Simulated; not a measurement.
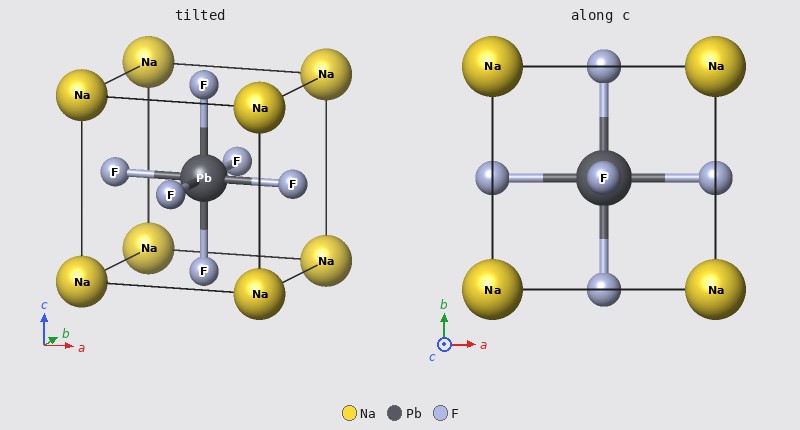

A ball-and-stick rendering, viewed slightly off an axis and along the c axis. The parallelepiped is the conventional unit cell.

NaPbF3, cubic perovskite, space group Pm-3m (No. 221), a = 4.767 Å, b = 4.767 Å, c = 4.767 Å, α = 90.00°, β = 90.00°, γ = 90.00°. The structure comes from a structure type filled with these elements by a generator (whether the compound takes this form wasn't checked). Earlier steps of the study may have refined or changed the cell and positions. It was the input of a calculation with the program.

This one geometry was computed with an electronic-structure code (DFT, plane waves, PAW) at three levels of theory: HSE06, r2SCAN and PBE. It was relaxed beforehand with r2SCAN.

### How does the band gap change with the level of theory?

PBE: a gap of 1.84 eV, indirect; r2SCAN: a gap of 2.35 eV, indirect; HSE06: a gap of 2.84 eV, indirect.

### Collect the results in a table.

| level | cutoff (eV) | k-mesh of the run's cell | gap (eV) | pressure (GPa) |
| --- | --- | --- | --- | --- |
| HSE06 | 420 | 4×4×4 | 2.84 | 0.6 |
| r2SCAN | 500 | 6×6×6 | 2.35 | 0.0 |
| PBE | 420 | 6×6×6 | 1.84 | 1.4 |

Gaps are taken on the k-mesh, the band path or extra points of each run.

Wall times with 5 atoms in the input: PBE single point, 5.8 s; r2SCAN single point, 16 s; HSE06 single point, 3.8 min. They ran on 2 threads (processor not recorded). Each time covers all that its run computed. The program was a development build.
